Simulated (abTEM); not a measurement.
# Monolayer SnSeS in a scanning transmission electron microscope

Monolayer SnSeS (SnSe₂ with one face made of S), with a = 3.785 Å in the plane. Multislice simulation (abTEM) with 60 keV electrons focused to a probe of 35 mrad half-angle, through the single layer, with the atoms at rest. The potential is that of free atoms plus the change by bonding from a PBE density from GPAW (a 600 eV cutoff and 8 × 8 × 1 k-points). The annular bright-field detector collects from 18 to 35 mrad. Columns that are equal by symmetry are averaged. Symbols in the lower left quarter mark the atom columns.

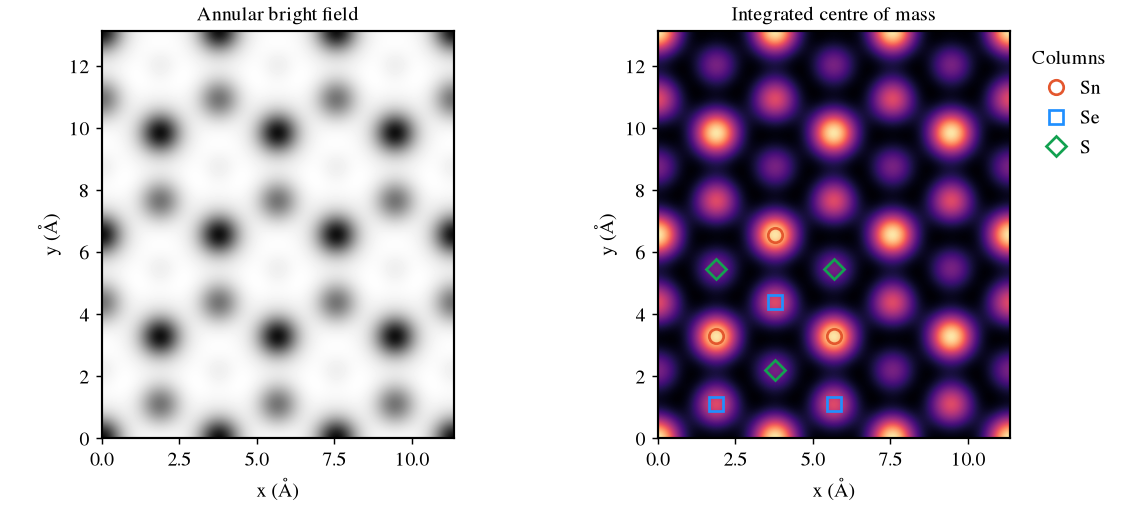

In the annular bright field atoms are dark: the Sn column lies about 4 % under the open gap and Se about 2 %. S hardly shows in this way. The integrated centre-of-mass signal is built from the deflection of the beam and is bright on the atoms; here the Sn column is the brightest and S the faintest of the columns.

The run (abTEM, STEM image, SnSeS) took 11 s on 1 thread of Arm Neoverse N1, shared host.
